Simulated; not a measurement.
**C2H2BrN (bromoacetonitrile) at MP2/pcseg-2 (accuracy low)**

What is the vertical singlet–triplet gap of C2H2BrN (bromoacetonitrile) at MP2/pcseg-2 (accuracy low)? 

Program for the calculation: unnamed code.

### Step 1. Starting point

C2H2BrN: 6 atoms, total charge 0, spin state singlet. SMILES: `N#CCBr`. The shape is that of a PBE0-D4/def2-TZVP optimisation.

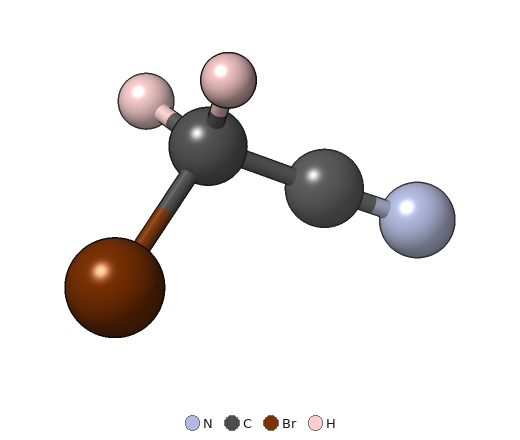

Viewed from a chosen angle; nitrogen light blue, carbon dark grey, bromine brown, hydrogen pink.

### Step 2. The energy at MP2/pcseg-2 (accuracy low)

run.yaml reads:

```yaml
crystal:
  periodic: [false, false, false]
  atoms:
    - {symbol: "N", position_ang: [0.466200, -1.957100, 0.836200]}
    - {symbol: C, position_ang: [0.272900, -0.905000, 0.416300]}
    - {symbol: C, position_ang: [0.051500, 0.425400, -0.099600]}
    - {symbol: Br, position_ang: [-1.556700, 0.505200, -1.181800]}
    - {symbol: H, position_ang: [0.881600, 0.732400, -0.733000]}
    - {symbol: H, position_ang: [-0.073400, 1.135200, 0.715800]}
basis:
  gaussian:
    orbitals: pcseg-2
magnetization:
  spin_polarized: false
correlation:
  method: mp2
  frozen_orbitals: {Br: 9, C: 1, H: 0, "N": 1}
accuracy: low
output: {orbitals: {seedname: orbitals}}
```

Started as:

```
$ dft run run.yaml --threads 1 --pin off --max-ram 2610MiB --events-out events.jsonl --progress --plain --runs-dir runs
```

Log:

```text
Warning: RAYON_NUM_THREADS=1 ignored (pool sized by the plan → 1); use --threads N
Functional definition: HF
  name "HF"
  exchange = exact_x
  correlation = 0
986 factors; integrals over basis functions are off by at most 9.6e-4 eV
mean field evaluation 1: about -73571.5204 eV, gradient 3.2e1 eV
mean field evaluation 2: about -73571.6808 eV, gradient 3.2e1 eV
mean field evaluation 4: about -73574.3486 eV, gradient 4.3e0 eV
mean field evaluation 8: about -73574.4237 eV, gradient 1.3e-1 eV
mean field -73574.42373087 eV, -2703.8102015740 hartree, gradient 1.5e-6 eV, S^2 0.000000; 0 other end points of the search recorded, 0 dependent functions left out
12 core orbitals not correlated: weight in the atoms' cores, before any rotation towards them, 1.000 or more for the frozen orbitals, at most 0.000 for the correlated occupied ones
reference -73574.42373087 eV, -2703.8102015740 hartree; 16, 16 occupied and 133, 133 virtual orbitals, 986 factors
second order -19.60828320 eV of doubles, -0.00000000 eV of singles
Total energy: -73594.03201407 eV, -2704.5307926904 hartree
```

Wall time 2.2 s (1 thread of AMD EPYC 9R45 (Zen 5), shared host); peak memory 0.29 GiB.

### Step 3. The triplet

Changes to run.yaml since step 2:

```diff
@@ -13,3 +13,4 @@
 magnetization:
-  spin_polarized: false
+  spin_polarized: true
+  initial_magnetization: 2
 correlation:
@@ -17,3 +18,3 @@
   frozen_orbitals: {Br: 9, C: 1, H: 0, "N": 1}
+output: {orbitals: {seedname: orbitals}}
 accuracy: low
-output: {orbitals: {seedname: orbitals}}
```

Started as:

```
$ dft run run.yaml --threads 1 --pin off --max-ram 2610MiB --events-out events.jsonl --progress --plain --runs-dir runs
```

Log:

```text
Warning: RAYON_NUM_THREADS=1 ignored (pool sized by the plan → 1); use --threads N
[... 4 set-up lines as earlier in the session ...]
986 factors; integrals over basis functions are off by at most 9.6e-4 eV
mean field evaluation 1: about -73563.9653 eV, gradient 2.8e1 eV
mean field evaluation 2: about -73563.9807 eV, gradient 2.8e1 eV
mean field evaluation 4: about -73568.9459 eV, gradient 4.7e0 eV
mean field evaluation 8: about -73569.4039 eV, gradient 2.8e-1 eV
mean field evaluation 16: about -73569.4086 eV, gradient 3.9e-8 eV
mean field evaluation 32: about -73569.4078 eV, gradient 2.5e-1 eV
mean field evaluation 64: about -73569.1255 eV, gradient 8.8e-1 eV
mean field evaluation 96: about -73568.0898 eV, gradient 3.1e0 eV
mean field evaluation 128: about -73569.4036 eV, gradient 3.0e-1 eV
mean field -73569.40857555 eV, -2703.6258980153 hartree, gradient 1.4e-7 eV, S^2 2.051377; 11 other end points of the search recorded, 0 dependent functions left out
12 core orbitals not correlated: weight in the atoms' cores, before any rotation towards them, 1.000 or more for the frozen orbitals, at most 0.000 for the correlated occupied ones
reference -73569.40857555 eV, -2703.6258980153 hartree; 17, 15 occupied and 132, 134 virtual orbitals, 986 factors
second order -18.99026651 eV of doubles, -0.00000000 eV of singles
Total energy: -73588.39884206 eV, -2704.3237774376 hartree
```

Run time: 27 s. Hardware: 1 thread of AMD EPYC 9R45 (Zen 5), shared host; peak memory 0.4 GiB.

### Step 4. Summary of results

Level: MP2/pcseg-2 (accuracy low), 12 core orbitals frozen.

| quantity | value |
| --- | --- |
| singlet: total energy | -2704.53079 Eh |
| singlet: HOMO energy (Hartree–Fock orbitals) | -11.80 eV |
| singlet: LUMO energy (Hartree–Fock orbitals) | 1.96 eV |
| singlet: HOMO–LUMO gap (Hartree–Fock orbitals) | 13.76 eV |
| singlet: correlation energy (12 core orbitals frozen) | -720.6 mEh |
| triplet: total energy | -2704.32378 Eh |
| triplet: HOMO energy (Hartree–Fock orbitals) (highest over α and β) | -6.57 eV |
| triplet: LUMO energy (Hartree–Fock orbitals) (lowest over α and β) | -2.09 eV |
| triplet: correlation energy (12 core orbitals frozen) | -697.9 mEh |
| triplet: ⟨S²⟩ | 2.051 |
| vertical energy of the triplet above the singlet | 5.633 eV |

What this shows: At this shape the triplet lies 5.63 eV (130 kcal/mol) above the singlet. The accuracy setting (singlet) is loose, so the last digits carry no meaning. The accuracy setting (triplet) is loose, so the last digits carry no meaning.
